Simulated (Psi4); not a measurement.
# AlNH3: single-point calculation (part 1 of 2)

AlNH3, multiplicity 2, SMILES [NH2][AlH], computed with CCSD(T)/cc-pVTZ, UHF (Psi4 1.11).

The geometry was optimised with hf/pcseg-1.

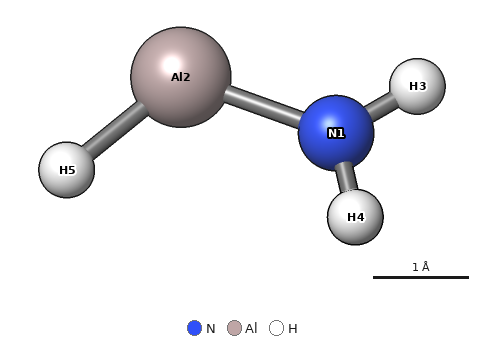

Figure 1. The structure (ball-and-stick view, seen at a tilt; atoms are numbered from 1 in the order of the input). Sticks mark near contacts.

## Results in brief

```tsv
quantity	value
outcome	converged
total energy	−298.454509 hartree
SCF energy	−298.143947 hartree
MP2 energy	−298.424942 hartree
CCSD energy	−298.443831 hartree
correlation energy	−0.310562 hartree
(T) correction	−0.010678 hartree
basis functions	106
T1 diagnostic	0.021
⟨S²⟩	0.755
hardware	1 thread of Intel Xeon (Sapphire Rapids), 64 GiB of memory available, shared host
wall time	98 s
peak memory	1.4 GiB
```

## The input (calc.in)
```
memory 1.6 GB

molecule {
  0 2
  N     -0.21952759    -1.25743321     0.33469884
  Al     1.57981671     1.58156849     0.22540275
  H      0.27335455    -2.84515276     1.23522893
  H     -1.89770266    -1.50481348    -0.50761634
  H      0.37710430     3.85139412    -1.34094399
  units bohr
}

set {
  reference   uhf
  scf_type    pk
  freeze_core true
}

e, wfn = energy('ccsd(t)/cc-pVTZ', return_wfn=True)
```

Launched with:
```bash
psi4 -i calc.in -o calc.out -n 1
```

## What the program printed
```
Psi4 1.11 release

  Memory set to   1.490 GiB by Python driver.

   => Loading Basis Set <=

    Name: CC-PVTZ
    Role: ORBITAL
    Keyword: BASIS

         ---------------------------------------------------------
                                   SCF
                              UHF Reference
                        1 Threads,   1525 MiB Core
         ---------------------------------------------------------

  ==> Geometry <==

    Molecular point group: c1
    Full point group: C1

    Geometry (in Bohr), charge = 0, multiplicity = 2:

       Center              X                  Y                   Z               Mass
    ------------   -----------------  -----------------  -----------------  -----------------
         N           -1.089704479539    -1.815574877016     0.104050442898    14.003074004430
         AL           0.709639820461     1.023426822984    -0.005245647102    26.981538530000
         H           -0.596822339539    -3.403294427016     1.004580532898     1.007825032230
         H           -2.767879549539    -2.062955147016    -0.738264737102     1.007825032230
         H           -0.493072589539     3.293252452984    -1.571592387102     1.007825032230

  Running in c1 symmetry.

  Rotational constants: A =      5.19185  B =      0.45446  C =      0.41788 [cm^-1]
  Rotational constants: A = 155647.84119  B =  13624.26551  C =  12527.68430 [MHz]
  Nuclear repulsion =   46.219120773494666

  Charge       = 0
  Multiplicity = 2
  Electrons    = 23
  Nalpha       = 12
  Nbeta        = 11

  ==> Algorithm <==

  SCF Algorithm Type is PK.
  DIIS enabled.
  MOM disabled.
  Fractional occupation disabled.
  Guess Type is SAD.
  Energy threshold   = 1.00e-08
  Density threshold  = 1.00e-08
  Integral threshold = 1.00e-12

  ==> Primary Basis <==

  Basis Set: CC-PVTZ
    Blend: CC-PVTZ
    Number of shells: 40
    Number of basis functions: 106
    Number of Cartesian functions: 119
    Spherical Harmonics?: true
    Max angular momentum: 3

  ==> Integral Setup <==

  Using in-core PK algorithm.
   Calculation information:
      Number of atoms:                   5
      Number of AO shells:              40
      Number of primitives:            110
      Number of atomic orbitals:       119
      Number of basis functions:       106

      Integral cutoff                 1.00e-12
      Number of threads:                 1

  Performing in-core PK
  Using 32165912 doubles for integral storage.
  We computed 329736 shell quartets total.
  Whereas there are 336610 unique shell quartets.

  ==> DiskJK: Disk-Based J/K Matrices <==

    J tasked:                  Yes
    K tasked:                  Yes
    wK tasked:                  No
    Memory [MiB]:             1144
    Schwarz Cutoff:          1E-12

  Minimum eigenvalue in the overlap matrix is 1.6458285474E-03.
  Reciprocal condition number of the overlap matrix is 2.7121853239E-04.
    Using symmetric orthogonalization.

  ==> Pre-Iterations <==

  SCF Guess: Superposition of Atomic Densities via on-the-fly atomic UHF (no occupation information).

   -------------------------
    Irrep   Nso     Nmo
   -------------------------
     A        106     106
   -------------------------
    Total     106     106
   -------------------------

  ==> Iterations <==

                        Total Energy        Delta E     RMS |[F,P]|

   @UHF iter SAD:  -297.31075400722233   -2.97311e+02   0.00000e+00
   @UHF iter   1:  -298.01700768790488   -7.06254e-01   4.93997e-03 ADIIS/DIIS
   @UHF iter   2:  -298.09693660502836   -7.99289e-02   3.14181e-03 ADIIS/DIIS
   @UHF iter   3:  -298.14253298807489   -4.55964e-02   3.11073e-04 ADIIS/DIIS
   @UHF iter   4:  -298.14381939567204   -1.28641e-03   8.31748e-05 DIIS
   @UHF iter   5:  -298.14393307999956   -1.13684e-04   2.31536e-05 DIIS
   @UHF iter   6:  -298.14394572317121   -1.26432e-05   6.89375e-06 DIIS
   @UHF iter   7:  -298.14394693757959   -1.21441e-06   2.73755e-06 DIIS
   @UHF iter   8:  -298.14394715405575   -2.16476e-07   1.36598e-06 DIIS
   @UHF iter   9:  -298.14394722579266   -7.17369e-08   5.18200e-07 DIIS
   @UHF iter  10:  -298.14394723693670   -1.11440e-08   2.06595e-07 DIIS
   @UHF iter  11:  -298.14394723866315   -1.72645e-09   9.13534e-08 DIIS
   @UHF iter  12:  -298.14394723901910   -3.55953e-10   3.24371e-08 DIIS
   @UHF iter  13:  -298.14394723905519   -3.60956e-11   1.47457e-08 DIIS
   @UHF iter  14:  -298.14394723906310   -7.90124e-12   5.65800e-09 DIIS
  Energy and wave function converged.

  ==> Post-Iterations <==

   @Spin Contamination Metric:   4.803045730E-03
   @S^2 Expected:                7.500000000E-01
   @S^2 Observed:                7.548030457E-01
   @S   Expected:                5.000000000E-01
   @S   Observed:                5.000000000E-01

    Orbital Energies [Eh]
    ---------------------

    Alpha Occupied:

       1A    -58.470891     2A    -15.521570     3A     -4.886558
       4A     -3.202485     5A     -3.198246     6A     -3.196337
       7A     -1.107419     8A     -0.638340     9A     -0.599711
      10A     -0.475370    11A     -0.396245    12A     -0.298297

    Alpha Virtual:

      13A      0.056130    14A      0.110315    15A      0.152733
      16A      0.194531    17A      0.212973    18A      0.231491
      19A      0.258578    20A      0.279783    21A      0.294651
      22A      0.305828    23A      0.320292    24A      0.354369
      25A      0.387714    26A      0.536391    27A      0.566376
      28A      0.624477    29A      0.663705    30A      0.712171
      31A      0.724847    32A      0.763563    33A      0.773312
      34A      0.828967    35A      0.854782    36A      0.880714
      37A      0.889078    38A      0.903486    39A      0.917457
      40A      0.947071    41A      0.969638    42A      0.993123
      43A      1.003047    44A      1.076201    45A      1.162315
      46A      1.228322    47A      1.258043    48A      1.295311
      49A      1.333443    50A      1.388415    51A      1.405142
      52A      1.569473    53A      1.639585    54A      1.689190
      55A      1.722270    56A      1.805352    57A      1.896047
      58A      1.963107    59A      2.000922    60A      2.228332
      61A      2.361544    62A      2.463505    63A      2.699741
      64A      2.991146    65A      3.110656    66A      3.267303
      67A      3.329921    68A      3.447310    69A      3.489142
      70A      3.545608    71A      3.587325    72A      3.598374
      73A      3.603193    74A      3.739219    75A      3.753231
      76A      3.807896    77A      3.861399    78A      3.912126
      79A      4.008292    80A      4.052951    81A      4.091761
      82A      4.200965    83A      4.201841    84A      4.243820
      85A      4.279887    86A      4.296751    87A      4.384415
      88A      4.417752    89A      4.538429    90A      4.565957
      91A      4.697844    92A      4.737902    93A      4.827621
      94A      4.951871    95A      5.134783    96A      5.215654
      97A      5.384861    98A      5.842477    99A      5.975395
     100A      6.057369   101A      6.092308   102A      6.150333
     103A      6.324777   104A      6.476424   105A      7.353358
     106A     12.504268

    Beta Occupied:

       1A    -58.466280     2A    -15.520485     3A     -4.878128
       4A     -3.194719     5A     -3.193606     6A     -3.187541
       7A     -1.104823     8A     -0.635411     9A     -0.579837
      10A     -0.442965    11A     -0.399566

    Beta Virtual:

      12A      0.047908    13A      0.082911    14A      0.124140
      15A      0.164684    16A      0.202828    17A      0.222681
      18A      0.259481    19A      0.283172    20A      0.311798
      21A      0.328390    22A      0.336288    23A      0.342151
      24A      0.363859    25A      0.403502    26A      0.550913
      27A      0.576305    28A      0.637205    29A      0.671744
      30A      0.718724    31A      0.726098    32A      0.772816
      33A      0.784697    34A      0.831689    35A      0.866068
      36A      0.899381    37A      0.913735    38A      0.918883
      39A      0.946632    40A      0.968644    41A      0.985346
      42A      1.002564    43A      1.017273    44A      1.093829
      45A      1.168712    46A      1.234217    47A      1.260350
      48A      1.310153    49A      1.340336    50A      1.399899
      51A      1.409451    52A      1.573892    53A      1.645608
      54A      1.695576    55A      1.723690    56A      1.807030
      57A      1.900501    58A      1.970367    59A      2.007957
      60A      2.246482    61A      2.369509    62A      2.474420
      63A      2.702032    64A      3.000110    65A      3.112761
      66A      3.274191    67A      3.329585    68A      3.447673
      69A      3.489804    70A      3.546562    71A      3.588558
      72A      3.604018    73A      3.609271    74A      3.745695
      75A      3.756466    76A      3.813686    77A      3.862239
      78A      3.913846    79A      4.013979    80A      4.053360
      81A      4.095227    82A      4.202444    83A      4.207940
      84A      4.248272    85A      4.284650    86A      4.299379
      87A      4.389237    88A      4.418745    89A      4.539581
      90A      4.566863    91A      4.700040    92A      4.738245
      93A      4.834642    94A      4.952714    95A      5.135495
      96A      5.216323    97A      5.386642    98A      5.843516
      99A      5.975579   100A      6.057978   101A      6.093168
     102A      6.150120   103A      6.325306   104A      6.477816
     105A      7.354343   106A     12.504978

    Final Occupation by Irrep:
              A
    DOCC [    11 ]
    SOCC [     1 ]
    NA   [    12 ]
    NB   [    11 ]

  @UHF Final Energy:  -298.14394723906310

   => Energetics <=

    Nuclear Repulsion Energy =             46.2191207734946659
    One-Electron Energy =                -505.1313081429071303
    Two-Electron Energy =                 160.7682401303493407
    Total Energy =                       -298.1439472390630954

  UHF NO Occupations:
  HONO-2 :   10  A 1.9995109
  HONO-1 :   11  A 1.9982049
  HONO-0 :   12  A 1.0000000
  LUNO+0 :   13  A 0.0017951
  LUNO+1 :   14  A 0.0004891
  LUNO+2 :   15  A 0.0001002
  LUNO+3 :   16  A 0.0000097

Computation Completed

Properties will be evaluated at   0.000000,   0.000000,   0.000000 [a0]

Properties computed using the SCF density matrix

 Multipole Moments:

 ------------------------------------------------------------------------------------
     Multipole            Electronic (a.u.)      Nuclear  (a.u.)        Total (a.u.)
 ------------------------------------------------------------------------------------

 L = 1.  Multiply by 2.5417464519 to convert [e a0] to [Debye]
 Dipole X            :          2.1729852           -2.2603882           -0.0874030
 Dipole Y            :          1.1772837           -1.5774726           -0.4001888
 Dipole Z            :          0.7536097           -0.6451169            0.1084928
 Magnitude           :                                                    0.4237465

 ------------------------------------------------------------------------------------

	total time  =          7 seconds =       0.12 minutes
 MINTS: Wrapper to libmints.

   Calculation information:
      Number of threads:                 1
      Number of atoms:                   5
      Number of AO shells:              40
      Number of SO shells:              40
      Number of primitives:            110
      Number of atomic orbitals:       119
      Number of basis functions:       106

      Number of irreps:                  1
      Integral cutoff                 1.00e-12
      Number of functions per irrep: [ 106 ]

 OEINTS: Overlap, kinetic, potential, dipole, and quadrupole integrals
         stored in file 35.
```
